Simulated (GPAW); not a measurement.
# Screening of a field by Mo2NO2 MXene monolayer, part 2 of 2

Aim: the dipole that a field along the normal induces in Mo2NO2 MXene monolayer.

GPAW 26.7.0; GPAW, PAW setups; layer in a repeated cell with vacuum, relaxation of atoms and in-plane cell (the session's first sound run).

So far, upper work function (eV): step 3 (plane waves, PBE) 7.00.

### Step 6. In a field

Level of this step: GPAW, PAW setups; slab in vacuum (GPAW).

Input file run.py:

```python
import json
import numpy as np
from ase import Atoms
from gpaw import GPAW, PW
from gpaw.external import ConstantElectricField

slab = Atoms(
    ['O', 'Mo', 'N', 'Mo', 'O'],
    positions=[
        [-0.00000, 1.62434, 8.00000],
        [1.40673, 0.81218, 9.23244],
        [0.00000, 0.00000, 10.69614],
        [-0.00000, 1.62434, 12.15984],
        [1.40673, 0.81218, 13.39228]],
    cell=[[2.81345, -0.0, 0.0], [-1.40673, 2.43652, 0.0], [0.0, 0.0, 21.3923]],
    pbc=[True, True, False])

slab.calc = GPAW(mode=PW(500), xc='PBE', kpts={'size': (12, 12, 1), 'gamma': True},
                 occupations={'name': 'fermi-dirac', 'width': 0.05}, nbands='160%',
                 convergence={'density': 1e-05}, maxiter=200,
                 poissonsolver={'dipolelayer': 'xy'},
                 external=ConstantElectricField(-0.05, [0, 0, 1]),
                 symmetry={'tolerance': 1e-3}, txt='slab.txt')
result = {}
energy = slab.get_potential_energy()
fermi = slab.calc.get_fermi_level()
v = slab.calc.get_electrostatic_potential().mean((0, 1)) - fermi
n = slab.calc.get_pseudo_density().mean((0, 1))
L = slab.cell[2, 2]
z = np.arange(len(v)) * L / len(v)
low, high = slab.positions[:, 2].min(), slab.positions[:, 2].max()
below, above = np.interp([low - 5.8, high + 5.8], z, v)
slopes = [np.interp(x, z, np.gradient(v, z)) for x in (low - 5.8, high + 5.8)]
eps = np.array([[slab.calc.get_eigenvalues(k, s) for k in range(len(slab.calc.get_ibz_k_points()))]
                for s in range(slab.calc.get_number_of_spins())]) - fermi
top, bottom = eps[eps < 0].max(), eps[eps > 0].min()
dipole = slab.get_dipole_moment()[2]
print(f'energy {energy:.4f} eV, Fermi level {fermi:.4f} eV, dipole {dipole:.5f} e A')
print(f'potential 5.8 A off the faces, from the Fermi level: lower {below:.4f} eV, upper {above:.4f} eV')
print(f'slope of the potential there: lower {slopes[0]:.5f}, upper {slopes[1]:.5f} eV/A')
print(f'nearest levels on the mesh: {top:.4f} and {bottom:.4f} eV')
print('magnetic moment', round(slab.get_magnetic_moment(), 3))
result.update(energy=energy, fermi=fermi, dipole=dipole, below=below, above=above, slopes=slopes, edges=[top, bottom],
              z=z.tolist(), v=v.tolist(), n=n.tolist(), positions=slab.positions.tolist(),
              forces=slab.get_forces(apply_constraint=False).tolist(), moments=slab.get_magnetic_moments().tolist())
json.dump(result, open('result.json', 'w'))
```

Run with:

```sh
> OMP_NUM_THREADS=1 OPENBLAS_NUM_THREADS=1 python run.py
```

The log of the run:

```text
energy -44.8558 eV, Fermi level -0.6470 eV, dipole -0.01229 e A
potential 5.8 A off the faces, from the Fermi level: lower 6.8307 eV, upper 7.1550 eV
slope of the potential there: lower 0.00083, upper -0.00083 eV/A
nearest levels on the mesh: -0.0190 and 0.0078 eV
magnetic moment 0.0
```

Run time: 3.7 min. Hardware: 1 thread of Arm Neoverse V1, shared host; peak memory 0.45 GiB.

### Step 7. In a field

run.py, as its differences from that of step 6:

```diff
@@ -21,3 +21,3 @@
                  poissonsolver={'dipolelayer': 'xy'},
-                 external=ConstantElectricField(-0.05, [0, 0, 1]),
+                 external=ConstantElectricField(0.05, [0, 0, 1]),
                  symmetry={'tolerance': 1e-3}, txt='slab.txt')
```

The log of the run:

```text
energy -44.8558 eV, Fermi level -0.6470 eV, dipole 0.01229 e A
potential 5.8 A off the faces, from the Fermi level: lower 7.1550 eV, upper 6.8307 eV
slope of the potential there: lower 0.00083, upper -0.00083 eV/A
nearest levels on the mesh: -0.0190 and 0.0078 eV
magnetic moment 0.0
```

Wall time 3.7 min (1 thread); peak memory 0.45 GiB.

### Step 8. Field on

run.py, as its differences from that of step 7:

```diff
@@ -21,3 +21,3 @@
                  poissonsolver={'dipolelayer': 'xy'},
-                 external=ConstantElectricField(0.05, [0, 0, 1]),
+                 external=ConstantElectricField(0.1, [0, 0, 1]),
                  symmetry={'tolerance': 1e-3}, txt='slab.txt')
```

The log of the run:

```text
energy -44.8568 eV, Fermi level -0.6470 eV, dipole 0.02454 e A
potential 5.8 A off the faces, from the Fermi level: lower 7.3168 eV, upper 6.6691 eV
slope of the potential there: lower 0.00083, upper -0.00083 eV/A
nearest levels on the mesh: -0.0190 and 0.0078 eV
magnetic moment 0.0
```

It took 4.2 min on 1 thread; peak memory 0.45 GiB.

The dipole is now 0.0245 e Å, against -3.3e-4 in the run without a field.

### Step 9. In a field

run.py, as its differences from that of step 8:

```diff
@@ -21,3 +21,3 @@
                  poissonsolver={'dipolelayer': 'xy'},
-                 external=ConstantElectricField(0.1, [0, 0, 1]),
+                 external=ConstantElectricField(0.2, [0, 0, 1]),
                  symmetry={'tolerance': 1e-3}, txt='slab.txt')
```

The log of the run:

```text
energy -44.8604 eV, Fermi level -0.6476 eV, dipole 0.04909 e A
potential 5.8 A off the faces, from the Fermi level: lower 7.6417 eV, upper 6.3458 eV
slope of the potential there: lower 0.00083, upper -0.00083 eV/A
nearest levels on the mesh: -0.0190 and 0.0078 eV
magnetic moment 0.0
```

The job ended after 3.9 min (1 thread; peak memory 0.45 GiB).

The electrostatic potential energy of an electron (without an applied field's), less the Fermi level, planar mean oscillates, so the rows of the table below give means over windows of 1.81 Å about each position, cut where the curve ends. Its maxima inside the range that stand out by 2 % of the span (Å: eV): 8.4: -8.24, 10.2: -5.92, 11.2: -6.11, 13.0: -9.14. Its minima: 8.0: -11.9, 9.3: -30.1, 10.7: -14.8, 12.1: -30.7, 13.4: -12.9.

Table of electrostatic potential energy of an electron (without an applied field's), less the Fermi level, planar mean by z; means over each step:

| z (Å) | electrostatic potential energy of an electron (without an applied field's), less the Fermi level, planar mean (eV) |
| --- | --- |
| 0.91 | 7.57 |
| 2.71 | 7.64 |
| 4.52 | 7.64 |
| 6.33 | 7.38 |
| 8.14 | -8.51 |
| 9.95 | -16.0 |
| 11.76 | -17.8 |
| 13.57 | -4.54 |
| 15.38 | 6.27 |
| 17.20 | 6.34 |
| 19.00 | 6.35 |
| 20.81 | 6.40 |

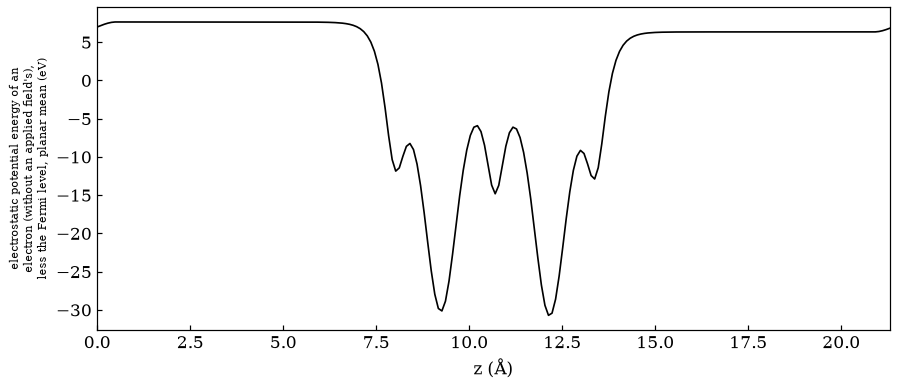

Electrostatic potential energy of an electron (without an applied field's), less the Fermi level, planar mean, plotted against z.

The dipole is now 0.0491 e Å, against -3.3e-4 in the run without a field.

### Step 10. In a field

run.py, as its differences from that of step 9:

```diff
@@ -21,3 +21,3 @@
                  poissonsolver={'dipolelayer': 'xy'},
-                 external=ConstantElectricField(0.2, [0, 0, 1]),
+                 external=ConstantElectricField(0.3, [0, 0, 1]),
                  symmetry={'tolerance': 1e-3}, txt='slab.txt')
```

The log of the run:

```text
energy -44.8666 eV, Fermi level -0.6484 eV, dipole 0.07365 e A
potential 5.8 A off the faces, from the Fermi level: lower 7.9671 eV, upper 6.0231 eV
slope of the potential there: lower 0.00083, upper -0.00083 eV/A
nearest levels on the mesh: -0.0189 and 0.0078 eV
magnetic moment 0.0
```

It took 4.2 min on 1 thread; peak memory 0.45 GiB.

The dipole is now 0.0736 e Å, against -3.3e-4 in the run without a field.

### Step 11. The series

The members are put on one axis.

This step: induced dipole against applied field (GPAW 26.7.0).

Table of dipole along the normal by field:

| field (V/Å) | dipole along the normal (e·Å) |
| --- | --- |
| -0.200 | -0.0491 |
| -0.100 | -0.0245 |
| -0.050 | -0.0123 |
| 0.000 | -3.3e-4 |
| 0.050 | 0.0123 |
| 0.100 | 0.0245 |
| 0.200 | 0.0491 |
| 0.300 | 0.0736 |

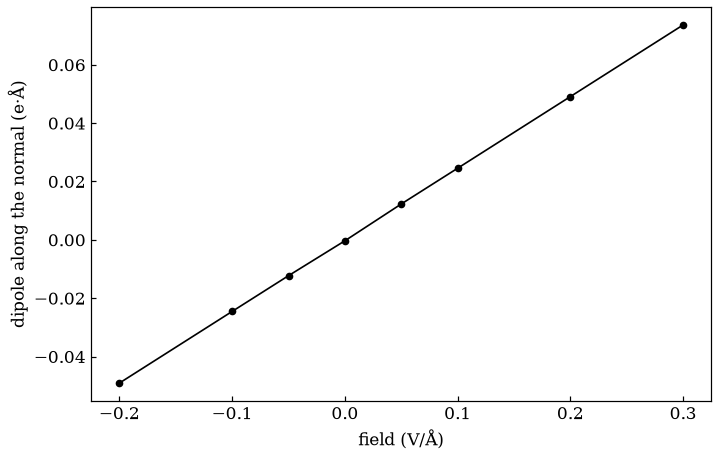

Dipole along the normal against field.

### Step 12. A changed run

One more run, with changed settings.

This step: GPAW, PAW setups; slab in vacuum (GPAW 26.7.0).

run.py, as its differences from that of step 10:

```diff
@@ -4,3 +4,2 @@
 from gpaw import GPAW, PW
-from gpaw.external import ConstantElectricField
 
@@ -19,5 +18,4 @@
                  occupations={'name': 'fermi-dirac', 'width': 0.05}, nbands='160%',
-                 convergence={'density': 1e-05}, maxiter=200,
+                 convergence={'density': 1e-05}, maxiter=3,
                  poissonsolver={'dipolelayer': 'xy'},
-                 external=ConstantElectricField(0.3, [0, 0, 1]),
                  symmetry={'tolerance': 1e-3}, txt='slab.txt')
```

The log of the run:

```text
gpaw.KohnShamConvergenceError
```

The job ended after 17 s (1 thread; peak memory 0.22 GiB).

The run stopped without converging, so none of its numbers is a property of the system.

The fault put into the input: too few SCF iterations (maxiter = 3).

### Step 13. Outcome

* work function, upper and lower face: 6.997 and 6.989 eV
* dipole along the normal: -3.3e-4 e Å
* induced dipole per field: 0.245 e Å per V/Å
* out-of-plane polarisability per area, α/(ε0 A): 6.48 Å

In words: The field induces 0.245 e Å per V/Å, a polarisable thickness α/(ε0 A) of 6.48 Å beside 5.39 Å between the outermost nuclei. A perfect conductor would give the distance between its two image planes; a dielectric of thickness t gives t(1 - 1/ε). The induced dipole is linear in the field over this range. The starting lattice was a guess from atomic radii; the relaxation moved it by -5 %. The small printed dipole stands for a step of 8.8 meV from the lower to the upper face, and the probes find 8.2 meV; values this small are near the numerical noise of both. The cell holds an odd number of electrons, so without spin polarisation it must come out metallic and without a moment, whatever its true state. The layer's cell and atoms come from the relaxation; spin-orbit coupling and temperature are left out.

[Logs are printed without paths, hosts, clocks, repeated set-up lines and the standing remarks that a program may print on its own settings, such as how far it seeks lower states.]

[Hosts, paths, dates, database ids (printed as entryN), source tags and the programs' standing remarks are cut or masked in the printed files.]
